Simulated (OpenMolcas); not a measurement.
Single-point calculation of C$_{5}$H$_{7}$N (part 1 of 2)

The run: single-point calculation of C$_{5}$H$_{7}$N (3-methylpyrrole). Method and program: HF/ANO-R1, RHF, sfX2C (OpenMolcas 26.06).

The geometry comes from this level: GFN2-xTB.

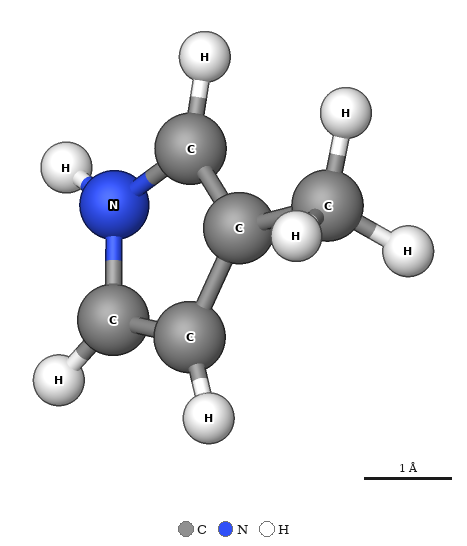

**Figure 1.** The input geometry (ball-and-stick view, seen at an oblique angle). Bond lengths as drawn: C–C 1.37 to 1.49 Å, C–H 1.07 to 1.09 Å, C–N 1.36 Å and H–N 1.01 Å.

Key numbers

| quantity | value |
| --- | --- |
| outcome | converged |
| total energy | −248.021989 hartree |
| basis functions | 119 |
| HOMO | −7.76 eV |
| LUMO | 3.25 eV |
| dipole moment | 1.76 debye |
| hardware | 1 thread of Arm Neoverse V2, 24 GiB of memory available, shared host |
| wall time | 8.7 s |
| peak memory | 0.081 GiB |

The input
```
* C5H7N Hartree-Fock

&GATEWAY
 Coord
 13
 angstrom
 C       -0.453810      -0.686350       1.761550
 C       -0.111180      -0.153220       0.411530
 C        0.531510      -0.862890      -0.629760
 C        0.660050      -0.011210      -1.690790
 N        0.124240       1.186140      -1.339720
 C       -0.346940       1.109250      -0.065020
 H        0.450610      -0.953110       2.308170
 H       -1.066580      -1.582820       1.673640
 H       -1.001460       0.057010       2.336610
 H        0.856730      -1.883780      -0.589100
 H        1.089860      -0.169220      -2.660480
 H        0.079630       2.000600      -1.927680
 H       -0.812660       1.949610       0.411040
 Basis
 ANO-R1
 Group
 NoSym
 RICD

&SEWARD

&SCF
 PrOrbitals
 0
```

Launched with:
```bash
export MOLCAS_MEM=1860
pymolcas step1.inp > step1.log
```

Output
```
--- Start Module: gateway ---

                                              &GATEWAY

                       available to each process: 1.9 GB of memory, 1 thread

++    Symmetry information:
      ---------------------

                    Character Table for C1

                             E
                    a        1  x, y, xy, Rz, z, xz, Ry, yz, Rx, I
--

++    Basis set information:
      ----------------------

      Basis set label: C.ANO-R...3S2P1D.

      Electronic valence basis set:
      ------------------
      Associated Effective Charge   6.000000 au
      Associated Actual Charge      6.000000 au
      Nuclear Model: Finite nucleus - Gaussian distribution
        Gaussian exponent, Xi/bohr**(-2):  6.80775E+08

      Shell  nPrim  nBasis  Cartesian Spherical Contaminant
         s      12       3        X
         p       7       2        X
         d       3       1                 X

      Basis set label: N.ANO-R...3S2P1D.

      Electronic valence basis set:
      ------------------
      Associated Effective Charge   7.000000 au
      Associated Actual Charge      7.000000 au
      Nuclear Model: Finite nucleus - Gaussian distribution
        Gaussian exponent, Xi/bohr**(-2):  6.28656E+08

      Shell  nPrim  nBasis  Cartesian Spherical Contaminant
         s      13       3        X
         p       8       2        X
         d       4       1                 X

      Basis set label: C.ANO-R...3S2P1D.

      Electronic valence basis set:
      ------------------
      Associated Effective Charge   6.000000 au
      Associated Actual Charge      6.000000 au
      Nuclear Model: Finite nucleus - Gaussian distribution
        Gaussian exponent, Xi/bohr**(-2):  6.80775E+08

      Shell  nPrim  nBasis  Cartesian Spherical Contaminant
         s      12       3        X
         p       7       2        X
         d       3       1                 X

      Basis set label: H.ANO-R...2S1P.

      Electronic valence basis set:
      ------------------
      Associated Effective Charge   1.000000 au
      Associated Actual Charge      1.000000 au
      Nuclear Model: Finite nucleus - Gaussian distribution
        Gaussian exponent, Xi/bohr**(-2):  2.12482E+09

      Shell  nPrim  nBasis  Cartesian Spherical Contaminant
         s       7       2        X
         p       4       1        X
--

++    Molecular structure info:
      -------------------------

                    ************************************************
                    **** Cartesian Coordinates / bohr, angstrom ****
                    ************************************************

     Center  Label                x              y              z                     x              y              z
        1      C1              -0.857577      -1.297014       3.328847             -0.453810      -0.686350       1.761550
        2      C2              -0.210100      -0.289544       0.777679             -0.111180      -0.153220       0.411530
        3      C3               1.004408      -1.630626      -1.190074              0.531510      -0.862890      -0.629760
        4      C4               1.247314      -0.021184      -3.195130              0.660050      -0.011210      -1.690790
        5      N5               0.234780       2.241480      -2.531704              0.124240       1.186140      -1.339720
        6      C6              -0.655622       2.096179      -0.122870             -0.346940       1.109250      -0.065020
        7      H7               0.851529      -1.801117       4.361809              0.450610      -0.953110       2.308170
        8      H8              -2.015544      -2.991096       3.162721             -1.066580      -1.582820       1.673640
        9      H9              -1.892485       0.107733       4.415553             -1.001460       0.057010       2.336610
       10      H10              1.618985      -3.559828      -1.113238              0.856730      -1.883780      -0.589100
       11      H11              2.059537      -0.319779      -5.027579              1.089860      -0.169220      -2.660480
       12      H12              0.150479       3.780586      -3.642787              0.079630       2.000600      -1.927680
       13      H13             -1.535705       3.684229       0.776753             -0.812660       1.949610       0.411040

                    ***************************************
                    *    InterNuclear Distances / bohr    *
                    ***************************************

               1 C1            2 C2            3 C3            4 C4            5 N5            6 C6
    1 C1       0.000000
    2 C2       2.818276        0.000000
    3 C3       4.898870        2.673122        0.000000
    4 C4       6.972846        4.240198        2.582548        0.000000
    5 N5       6.932549        4.189990        4.169592        2.566127        0.000000
    6 C6       4.844470        2.588658        4.217072        4.188457        2.572238        0.000000
    7 H7       2.059654        4.032108        5.556604        7.773811        8.015204        6.129663
    8 H8       2.058738        4.030687        5.469718        7.738792        8.054209        6.206840
    9 H9       2.055548        4.027701        6.544993        8.233921        7.572484        5.106959
   10 H10      5.566489        4.197127        2.026186        4.122429        6.130518        6.176170
   11 H11      8.904740        6.233232        4.190233        2.026508        4.014870        6.104515
   12 H12      8.683426        6.019676        6.002184        3.982072        1.900121        3.984576
   13 H13      5.637891        4.189045        6.210335        6.103370        4.020202        2.026270

               7 H7            8 H8            9 H9           10 H10          11 H11          12 H12
    7 H7       0.000000
    8 H8       3.327758        0.000000
    9 H9       3.343084        3.344768        0.000000
   10 H10      5.801568        5.640663        7.506594        0.000000
   11 H11      9.581975        9.530122       10.245681        5.100399        0.000000
   12 H12      9.783683        9.841864        9.088476        7.901697        4.730238        0.000000
   13 H13      6.974277        7.105143        5.114634        8.124069        7.915056        4.731262

              13 H13
   13 H13      0.000000

                    *******************************************
                    *    InterNuclear Distances / angstrom    *
                    *******************************************

               1 C1            2 C2            3 C3            4 C4            5 N5            6 C6
    1 C1       0.000000
    2 C2       1.491367        0.000000
    3 C3       2.592371        1.414555        0.000000
    4 C4       3.689871        2.243816        1.366626        0.000000
    5 N5       3.668547        2.217247        2.206453        1.357936        0.000000
    6 C6       2.563583        1.369859        2.231578        2.216436        1.361170        0.000000
    7 H7       1.089922        2.133700        2.940428        4.113724        4.241463        3.243678
    8 H8       1.089437        2.132948        2.894450        4.095192        4.262104        3.284518
    9 H9       1.087749        2.131368        3.463461        4.357203        4.007186        2.702486
   10 H10      2.945659        2.221024        1.072212        2.181495        3.244130        3.268289
   11 H11      4.712185        3.298484        2.217376        1.072382        2.124578        3.230370
   12 H12      4.595071        3.185475        3.176219        2.107222        1.005501        2.108547
   13 H13      2.983444        2.216747        3.286368        3.229765        2.127399        1.072256

               7 H7            8 H8            9 H9           10 H10          11 H11          12 H12
    7 H7       0.000000
    8 H8       1.760974        0.000000
    9 H9       1.769084        1.769975        0.000000
   10 H10      3.070058        2.984910        3.972319        0.000000
   11 H11      5.070563        5.043123        5.421781        2.699015        0.000000
   12 H12      5.177302        5.208090        4.809414        4.181398        2.503134        0.000000
   13 H13      3.690628        3.759880        2.706548        4.299072        4.188467        2.503676

              13 H13
   13 H13      0.000000

                    **************************************
                    *    Valence Bond Angles / degree    *
                    **************************************
                          Atom centers                 Phi
                      2 C2       1 C1       7 H7       110.54
                      2 C2       1 C1       8 H8       110.51
                      2 C2       1 C1       9 H9       110.48
                      7 H7       1 C1       8 H8       107.81
                      7 H7       1 C1       9 H9       108.66
                      8 H8       1 C1       9 H9       108.77
                      1 C1       2 C2       3 C3       126.26
                      1 C1       2 C2       6 C6       127.22
                      3 C3       2 C2       6 C6       106.53
                      2 C2       3 C3       4 C4       107.55
                      2 C2       3 C3      10 H10      125.98
                      4 C4       3 C3      10 H10      126.46
                      3 C3       4 C4       5 N5       108.16
                      3 C3       4 C4      11 H11      130.38
                      5 N5       4 C4      11 H11      121.46
                      4 C4       5 N5       6 C6       109.20
                      4 C4       5 N5      12 H12      125.49
                      6 C6       5 N5      12 H12      125.31
                      2 C2       6 C6       5 N5       108.56
                      2 C2       6 C6      13 H13      129.99
                      5 N5       6 C6      13 H13      121.46
```
